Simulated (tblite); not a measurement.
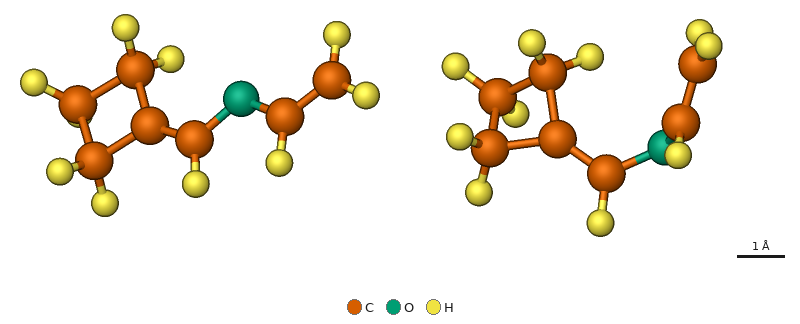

Two geometries of C7H10O, drawn at one scale. One is the start of a relaxation, the other its converged end. Style: ball-and-stick. Shown at a tilt.

Theory: GFN2-xTB geometry optimisation, gas phase (tblite 0.8.0). 

> Which of the two is the end point?

The left one is the relaxed one. The largest move after the best rigid fit is that of an H atom, 1.64 Å. By element the largest moves are H 1.64 Å, O 1.31 Å, C 0.91 Å. Some distances before and after: C–H 1.127 → 1.087 Å, C–O 1.391 → 1.352 Å, C–O 1.399 → 1.366 Å, C–C 1.521 → 1.541 Å. Bond angles that change, for instance: H–C–H 116.3° → 108.3°, C–C–H 107.2° → 114.4°, H–C–H 115.2° → 108.4°. Groups turn about C–O by about 90°, C–O by about 60°, C–C by about 30°. Over 155 geometry steps the energy falls by 1.032 eV. Cost: 1.5 s on 1 thread of Arm Neoverse N1, with other jobs on the host.
